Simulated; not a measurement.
# Electronic density of states of h-BN/Zr₂CO₂ MXene heterobilayer by layer

H-BN/Zr₂CO₂ MXene heterobilayer. The cell has 59 atoms, relaxed with the functional used here. A PBE calculation by the program (a plane-wave cutoff of 420 eV and 3 × 3 × 1 k-points).

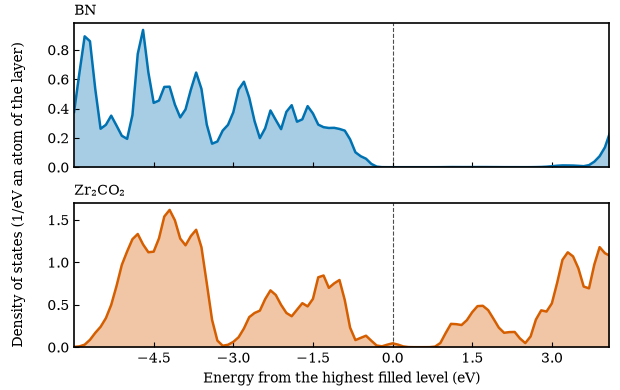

The highest filled states lie on Zr₂CO₂ (99 % of those in the uppermost 0.3 eV). The lowest empty states lie on Zr₂CO₂ (100 % of those in the first 0.3 eV). Both edges belong to the same layer, so the line-up is of type I and the gap of the stack, 1.1 eV, is set by Zr₂CO₂. PBE as a rule gives too small a gap.

Run time: 2.5 min on 4 threads of Arm Neoverse V1, shared host (SCF and DOS, PBE+D3(BJ), Zr14B12C7N12O14, 59 atoms, k-mesh 3×3×1, cutoff 420 eV).
